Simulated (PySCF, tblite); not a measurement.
**C5H10OS2: geometry, infrared bands and NMR shifts**

What infrared bands and NMR shifts should C5H10OS2 (`C[C@@H]1COCCSS1`) show?

Computed with tblite 0.8.0 and PySCF 2.14.0, with density-fitted response routines of our own, on a single molecule in the gas phase. Atoms count from 0, in the outputs and in this text.

## Step 1: The starting structure

18 atoms, charge 0, multiplicity 1; geometry from: force field or distance geometry start.

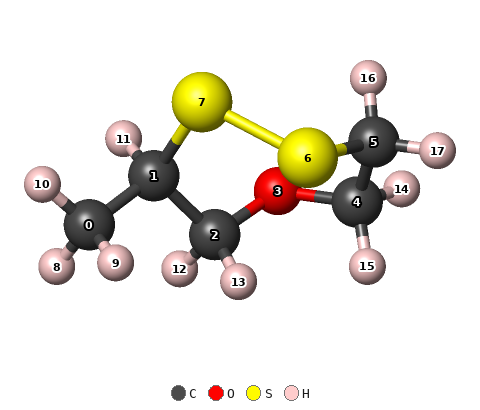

As it starts; carbon dark grey, oxygen red, sulfur yellow, hydrogen pink, atoms numbered.

## Step 2: Optimising the geometry with GFN2-xTB

What the job is given:

```
{"job": {"kind": "relax", "xc": "GFN2-xTB", "basis": "xTB"}, "charge": 0, "multiplicity": 1}
C     -2.522500     0.493200    -0.349000
C     -1.204500    -0.131200    -0.757400
C     -0.514800    -0.783900     0.474500
O      0.746300    -1.344400     0.142900
C      1.846000    -0.641000     0.730500
C      2.309700     0.557000    -0.108500
S      1.073600     1.892800    -0.224400
S     -0.187100     1.123900    -1.639100
H     -3.177300    -0.253000     0.122600
H     -2.398600     1.312200     0.373300
H     -3.068900     0.887000    -1.221800
H     -1.396100    -0.924500    -1.485600
H     -1.158600    -1.611700     0.818100
H     -0.463800    -0.092800     1.321100
H      2.673600    -1.345600     0.768200
H      1.633000    -0.358800     1.775100
H      2.594600     0.247000    -1.114100
H      3.206300     0.980000     0.361700
```

The run is started by

```
OMP_NUM_THREADS=1 python probes_run.py task.json out
```

The driver reads the jobs from task.json and runs them one after another.

What it wrote:

```text
step      E/eV     max force
  0    -717.68906    1.195
  1    -717.74328    0.477
  2    -717.76797    0.267
  3    -717.77996    0.244
  4    -717.79019    0.205
  5    -717.79564    0.155
  6    -717.79843    0.110
  7    -717.79995    0.091
  8    -717.80143    0.085
  9    -717.80266    0.084
 10    -717.80353    0.057
 11    -717.80408    0.056
 12    -717.80453    0.056
 13    -717.80499    0.059
 14    -717.80542    0.053
 15    -717.80578    0.047
 16    -717.80604    0.031
 17    -717.80623    0.029
 18    -717.80638    0.029
 19    -717.80653    0.030
 20    -717.80669    0.028
 21    -717.80689    0.035
 22    -717.80710    0.033
 23    -717.80729    0.027
 24    -717.80742    0.025
 25    -717.80751    0.028
 26    -717.80757    0.023
 27    -717.80763    0.017
 28    -717.80768    0.017
 29    -717.80773    0.015
 30    -717.80777    0.016
 31    -717.80781    0.016
 32    -717.80786    0.020
 33    -717.80790    0.014
 34    -717.80793    0.013
 35    -717.80797    0.013
 36    -717.80801    0.018
 37    -717.80805    0.019
 38    -717.80810    0.017
 39    -717.80813    0.016
 40    -717.80816    0.017
 41    -717.80819    0.016
 42    -717.80821    0.011
 43    -717.80822    0.011
 44    -717.80823    0.009
```

Step by step: (not every step is listed)

| step | energy from step 0 (eV) | largest force (eV/Å) |
| --- | --- | --- |
| 0 | 0.0000 | 1.1954 |
| 1 | -0.0542 | 0.4771 |
| 2 | -0.0789 | 0.2675 |
| 3 | -0.0909 | 0.2439 |
| 4 | -0.1011 | 0.2051 |
| 5 | -0.1066 | 0.1548 |
| 6 | -0.1094 | 0.1099 |
| 7 | -0.1109 | 0.0913 |
| 8 | -0.1124 | 0.0848 |
| 11 | -0.1150 | 0.0560 |
| 14 | -0.1164 | 0.0534 |
| 17 | -0.1172 | 0.0287 |
| 20 | -0.1176 | 0.0276 |
| 23 | -0.1182 | 0.0274 |
| 26 | -0.1185 | 0.0230 |
| 29 | -0.1187 | 0.0154 |
| 32 | -0.1188 | 0.0197 |
| 35 | -0.1189 | 0.0135 |
| 38 | -0.1190 | 0.0170 |
| 39 | -0.1191 | 0.0156 |
| 40 | -0.1191 | 0.0168 |
| 41 | -0.1191 | 0.0160 |
| 42 | -0.1191 | 0.0112 |
| 43 | -0.1192 | 0.0108 |
| 44 | -0.1192 | 0.0093 |

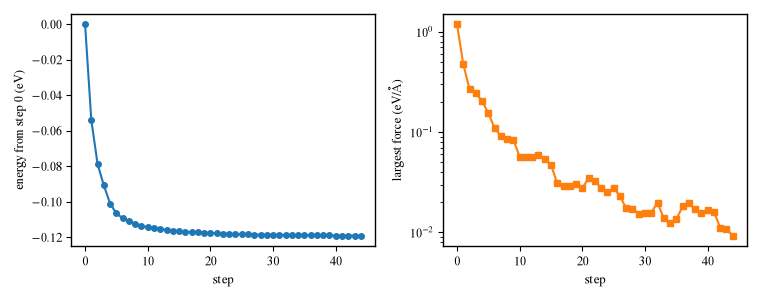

Energy and largest force along the relaxation.

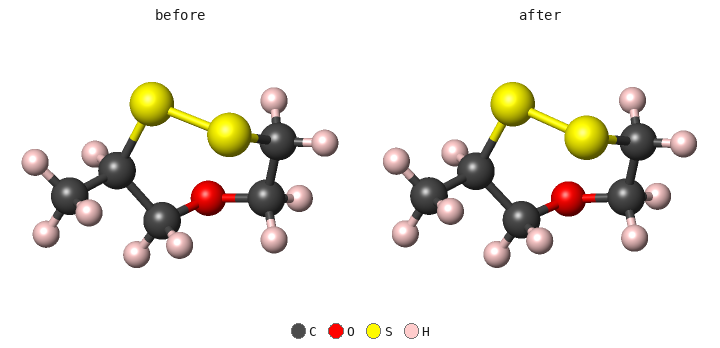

The geometry before (left) and after (right).

Distances of close pairs at the start and the end, largest changes first:

| bond | before (Å) | after (Å) | change (Å) |
| --- | --- | --- | --- |
| C1–C2 | 1.555 | 1.529 | -0.026 |
| S6–S7 | 2.045 | 2.019 | -0.026 |
| O3–C4 | 1.432 | 1.407 | -0.024 |
| C0–H10 | 1.102 | 1.087 | -0.015 |
| C5–S6 | 1.824 | 1.835 | +0.012 |
| C0–H8 | 1.099 | 1.088 | -0.011 |
| C1–S7 | 1.841 | 1.851 | +0.010 |
| C0–H9 | 1.099 | 1.089 | -0.010 |

The end geometry stands in the next job.

## Step 3: Vibrational analysis with GFN2-xTB

What the job is given:

```
{"job": {"kind": "ir", "xc": "GFN2-xTB", "basis": "xTB"}, "charge": 0, "multiplicity": 1}
C     -2.534834     0.492116    -0.343339
C     -1.225127    -0.162410    -0.744941
C     -0.518839    -0.771940     0.466358
O      0.744028    -1.331383     0.177467
C      1.858867    -0.661316     0.714610
C      2.311820     0.558345    -0.084562
S      1.005437     1.844048    -0.178967
S     -0.153554     1.058015    -1.632692
H     -3.193098    -0.235519     0.127597
H     -2.350750     1.302939     0.359596
H     -3.033250     0.900975    -1.218499
H     -1.384031    -0.933294    -1.501568
H     -1.154420    -1.587519     0.837344
H     -0.437740    -0.016667     1.258119
H      2.666675    -1.400316     0.708979
H      1.661781    -0.361420     1.753827
H      2.560888     0.284856    -1.108583
H      3.167389     1.026806     0.397599
```

What it wrote:

```text
mode    cm-1     km/mol
  1      60.3      1.43
  2     156.2      0.68
  3     173.5      6.91
  4     207.7      0.74
  5     223.9      0.39
  6     245.8      0.53
  7     302.5      0.49
  8     387.1      3.72
  9     427.4      2.44
 10     452.6      3.52
 11     506.5     10.57
 12     528.3      0.55
 13     604.6      7.64
 14     660.9      6.44
 15     834.4      3.56
 16     899.6     15.20
 17     927.9      1.07
 18     943.3      6.04
 19    1006.0     11.09
 20    1026.2     16.97
 21    1036.4      6.99
 22    1098.9      7.22
 23    1103.5     47.64
 24    1125.6      3.65
 25    1150.1     20.43
 26    1197.0      0.52
 27    1222.1      7.74
 28    1254.2     16.63
 29    1269.3      7.07
 30    1281.0     21.84
 31    1334.4      3.94
 32    1350.4      6.56
 33    1409.1      9.49
 34    1412.6      5.43
 35    1449.4      0.76
 36    1457.6      4.09
 37    1484.9      7.38
 38    1492.0      3.16
 39    2883.9     33.64
 40    2895.7     45.01
 41    2913.8     27.47
 42    2948.0     30.72
 43    2971.6      9.42
 44    3005.0      6.80
 45    3015.3      8.97
 46    3022.2     37.69
 47    3027.6     17.55
 48    3048.1      9.25
```

Which atoms move in the most intense modes:

| cm⁻¹ | km/mol | atoms |
| --- | --- | --- |
| 1104 | 47.6 | O3 27 %, C4 21 %, C2 10 % |
| 1150 | 20.4 | H17 28 %, C4 13 %, H16 11 % |
| 1281 | 21.8 | H12 43 %, H14 16 %, H13 11 % |
| 2884 | 33.6 | H15 92 % |
| 2896 | 45.0 | H12 81 %, H13 10 % |
| 2914 | 27.5 | H13 82 %, H12 12 % |
| 2948 | 30.7 | H14 93 % |
| 3022 | 37.7 | H8 84 % |

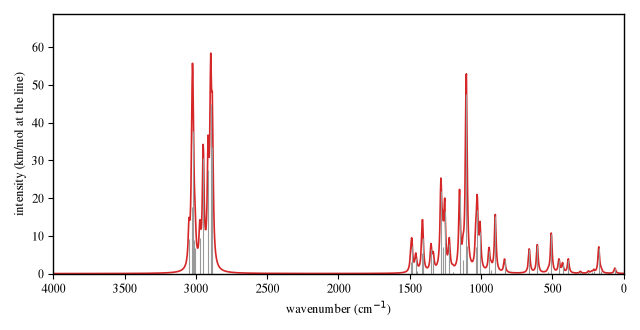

The infrared spectrum from these modes, unscaled. Lines are broadened to a width of 14 cm⁻¹ (Lorentzian).

## Step 4: Chemical shifts: PBE0/pcSseg-1

The job, as its differences from that of step 3:

```diff
@@ -1,2 +1,2 @@
-{"job": {"kind": "ir", "xc": "GFN2-xTB", "basis": "xTB"}, "charge": 0, "multiplicity": 1}
+{"job": {"kind": "nmr", "xc": "PBE0", "basis": "pcSseg-1"}, "charge": 0, "multiplicity": 1}
 C     -2.534834     0.492116    -0.343339
```

With the program's defaults for keys left out, this is: GIAO PBE0/pcSseg-1 NMR shielding, non-relativistic, gas phase.

What it wrote:

```text
coarse grid: 15968 points
cycle   1  E = -1067.3652658936  dE =  1.043e+00  |g| = 5.471e-01  |ddm| = 3.905e+00
cycle   2  E = -1067.3207104539  dE =  4.456e-02  |g| = 7.541e-01  |ddm| = 1.220e+00
cycle   3  E = -1067.4237725681  dE = -1.031e-01  |g| = 8.596e-02  |ddm| = 8.050e-01
cycle   4  E = -1067.4250347353  dE = -1.262e-03  |g| = 3.108e-02  |ddm| = 9.322e-02
cycle   5  E = -1067.4252551608  dE = -2.204e-04  |g| = 6.699e-03  |ddm| = 3.115e-02
cycle   6  E = -1067.4252657896  dE = -1.063e-05  |g| = 2.206e-03  |ddm| = 1.059e-02
cycle   7  E = -1067.4252668991  dE = -1.109e-06  |g| = 6.190e-04  |ddm| = 3.226e-03
final grid: 144464 points
cycle   8  E = -1067.4895268137  dE = -3.587e-05  |g| = 1.273e-02  |ddm| = 3.347e-02
cycle   9  E = -1067.4894892871  dE =  3.753e-05  |g| = 1.866e-02  |ddm| = 2.347e-02
cycle  10  E = -1067.4895598492  dE = -7.056e-05  |g| = 1.357e-03  |ddm| = 1.514e-02
cycle  11  E = -1067.4895602442  dE = -3.949e-07  |g| = 2.200e-04  |ddm| = 1.510e-03
cycle  12  E = -1067.4895602545  dE = -1.033e-08  |g| = 8.138e-05  |ddm| = 3.537e-04
cycle  13  E = -1067.4895602561  dE = -1.591e-09  |g| = 2.918e-05  |ddm| = 1.361e-04
cycle  14  E = -1067.4895602563  dE = -1.796e-10  |g| = 5.176e-06  |ddm| = 2.735e-05
converged SCF energy = -1067.4895602563

GIAO shielding tensors (ppm)
atom      isotropic    diamagn.    paramagn.     s11        s22        s33       span
  0 C      166.686     246.770     -80.084    149.887    163.464    186.707     36.820
  1 C      132.315     250.288    -117.973     97.145    146.047    153.752     56.607
  2 C      107.699     244.935    -137.236     67.009     91.591    164.496     97.488
  3 O      282.959     396.000    -113.041    263.457    279.411    306.009     42.552
  4 C      108.349     241.802    -133.453     85.108     91.445    148.493     63.385
  5 C      132.621     252.095    -119.474    109.829    130.880    157.154     47.325
  6 S      514.928    1055.926    -540.998    332.571    468.608    743.604    411.033
  7 S      389.358    1056.126    -666.767    250.316    355.394    562.366    312.049
  8 H       30.786      28.561       2.225     25.286     28.118     38.953     13.667
  9 H       30.635      29.385       1.249     26.384     30.171     35.348      8.964
 10 H       30.283      28.680       1.603     25.411     28.005     37.433     12.021
 11 H       28.591      32.016      -3.425     24.768     26.523     34.483      9.715
 12 H       27.435      30.039      -2.604     21.511     28.245     32.549     11.038
 13 H       27.794      30.562      -2.768     25.333     27.653     30.397      5.064
 14 H       27.278      27.683      -0.405     21.911     26.583     33.340     11.430
 15 H       28.150      29.092      -0.942     22.809     27.705     33.936     11.127
 16 H       29.029      30.062      -1.032     24.346     27.709     35.034     10.688
 17 H       29.227      29.471      -0.245     24.055     26.825     36.799     12.744
```

Wall time 2.2 min (1 thread of Intel Xeon at 2.50GHz, shared host); peak memory 0.94 GiB.

The references, computed at this level on geometries of the same kind, shield at (ppm): 1H TMS 31.72, 13C TMS 186.9, 17O H2O 336.1, 33S CS2 504. Their shielding less the atom's gives the shift. The references are single molecules in the gas phase, so shifts against H2O, NH3 or PH3 are not on the usual liquid scales. Atoms listed in one row are averaged.

| atoms | environment | σ (ppm) | δ (ppm) | δ scaled to CDCl3 |
| --- | --- | --- | --- | --- |
| C2 | sp3 CH2 bonded to O | 107.7 | 79.2 | 75.4 |
| C4 | sp3 CH2 bonded to O | 108.3 | 78.6 | 74.8 |
| C1 | sp3 CH bonded to S | 132.3 | 54.6 | 47.0 |
| C5 | sp3 CH2 bonded to S | 132.6 | 54.3 | 46.7 |
| C0 | methyl carbon | 166.7 | 20.2 | 17.8 |
| H14 | hydrogen on an sp3 CH2 bonded to O | 27.28 | 4.44 | 4.29 |
| H12 | hydrogen on an sp3 CH2 bonded to O | 27.43 | 4.28 | 4.14 |
| H13 | hydrogen on an sp3 CH2 bonded to O | 27.79 | 3.92 | 3.80 |
| H15 | hydrogen on an sp3 CH2 bonded to O | 28.15 | 3.57 | 3.47 |
| H11 | hydrogen on an sp3 CH bonded to S | 28.59 | 3.13 | 3.05 |
| H16 | hydrogen on an sp3 CH2 bonded to S | 29.03 | 2.69 | 2.64 |
| H17 | hydrogen on an sp3 CH2 bonded to S | 29.23 | 2.49 | 2.45 |
| H8, H9, H10 | hydrogen on a methyl carbon | 30.57 | 1.15 | 1.19 |
| O3 | ether oxygen | 283.0 | 53.1 | – |
| S7 | disulfide sulfur | 389 | 114 | – |
| S6 | disulfide sulfur | 515 | -11 | – |

The scaled column applies a straight-line fit of computed shieldings to shifts measured in CDCl3, with any fitted terms for Cl, Br or S neighbours (root-mean-square error 0.16 ppm for H, 1.9 ppm for C).

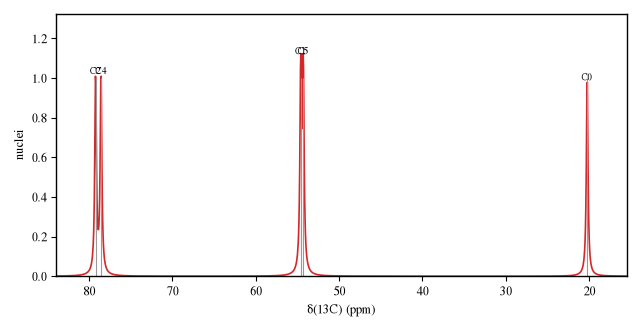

13C lines at the computed shifts, without couplings. Lines are broadened to a width of 0.24 ppm (Lorentzian).

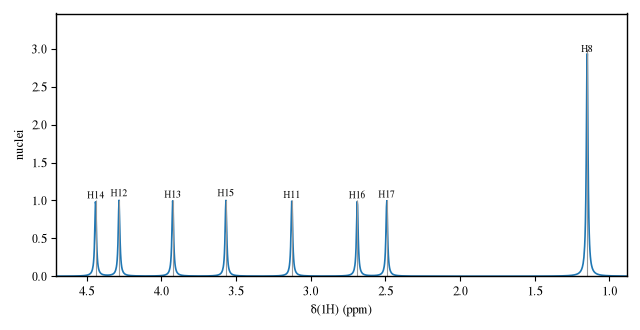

1H lines at the computed shifts, without couplings. Lines are broadened to a width of 0.01 ppm (Lorentzian).

The run also stored atomic charges by several schemes (e):

| atoms | Mulliken | IAO | Hirshfeld | ESP fit |
| --- | --- | --- | --- | --- |
| C0 | -0.20 | -0.42 | -0.13 | -0.56 |
| C1 | -0.41 | -0.19 | -0.03 | 0.27 |
| C2 | 0.11 | -0.06 | -0.01 | -0.21 |
| O3 | -0.51 | -0.40 | -0.15 | -0.34 |
| C4 | 0.07 | -0.05 | 0.00 | 0.09 |
| C5 | -0.33 | -0.36 | -0.09 | -0.14 |
| S6 | -0.06 | 0.02 | 0.00 | -0.12 |
| S7 | -0.01 | 0.00 | -0.01 | -0.19 |

Mulliken charges:

C0 -0.20; C1 -0.41; C2 0.11; O3 -0.51; C4 0.07; C5 -0.33; S6 -0.06; S7 -0.01; H8 0.12; H9 0.12; H10 0.13; H11 0.16; H12 0.13; H13 0.12; H14 0.13; H15 0.11; H16 0.17; H17 0.15

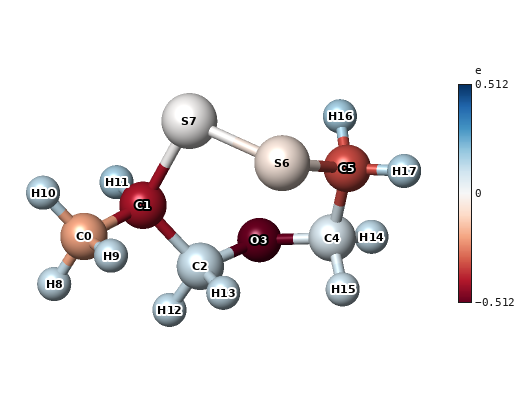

Mulliken charges, as colours on the atoms.

Mayer bond orders: C0–C1 1.00, C1–C2 0.98, C2–O3 0.93, O3–C4 0.94, C4–C5 1.00, C5–S6 0.96, S6–S7 1.06, S7–C1 0.93.

Ring of atoms C1, C2, O3, C4, C5, S6, S7: NICS(0) -3.5, NICS(1) -2.6, NICS(1)zz 3.3 ppm.

The fields below are evaluated on a grid from the run's orbitals.

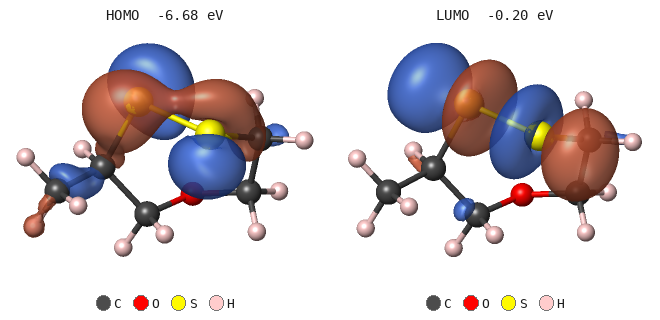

PBE0/pcSseg-1 orbitals near the gap, drawn at the value that encloses 70 % of each; the two colours are the two signs.

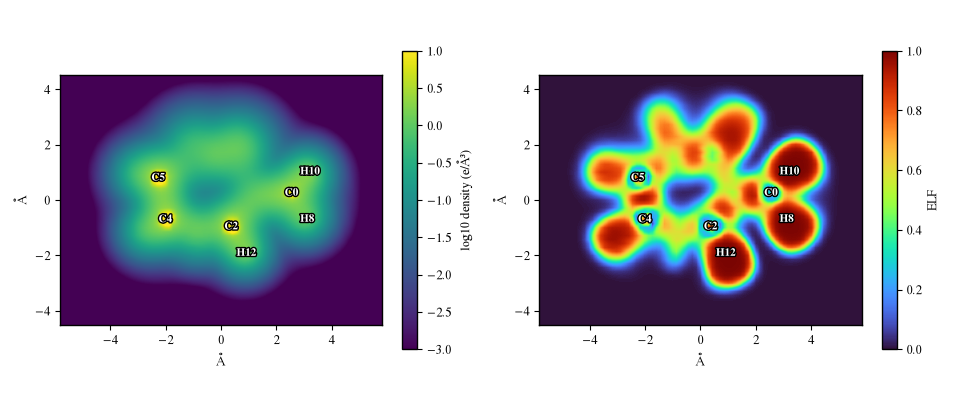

Density (left) and ELF (right) in a plane through or near 7 of the atoms.

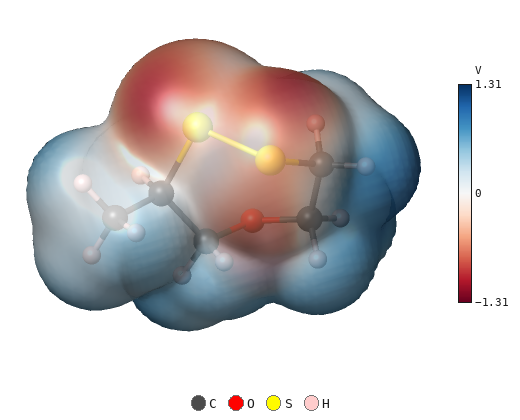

Electrostatic potential on the surface of density 0.002 e/bohr³; red is low, blue high. It runs from -1.31 V near O3 to 0.99 V near H17.

## Step 5: What came out

| quantity | value |
| --- | --- |
| strongest single infrared mode (GFN2-xTB) | 1104 cm⁻¹, 48 km/mol |
| zero-point energy (GFN2-xTB) | 90.7 kcal/mol |
| 13C shifts against TMS (PBE0/pcSseg-1) | 79.2, 78.6, 54.6, 54.3, 20.2 ppm |
| 1H shifts against TMS (PBE0/pcSseg-1) | 4.44, 4.28, 3.92, 3.57, 3.13, 2.69, 2.49, 1.15 ppm |
| 17O shifts against H2O (PBE0/pcSseg-1) | 53.1 ppm |
| 33S shifts against CS2 (PBE0/pcSseg-1) | 114, -11 ppm |
| surface potential, least and greatest | -1.31 V and 0.99 V |

What this shows: The optimisation took 44 steps and gained 0.119 eV; among the bonded pairs, C1–C2 (with another pair as far) changed most, from 1.555 to 1.529 Å. No mode is imaginary among the 48: a minimum at this level. The strongest single mode, at 1104 cm⁻¹, is spread over many atoms; the largest shares are those of O3, C4. Unscaled tight-binding wavenumbers are off by several per cent, some by more. Its intensities can rank the bands wrongly. At PBE0/pcSseg-1: The widest tensor belongs to S6: span 411 ppm, with a paramagnetic part of -541 ppm.
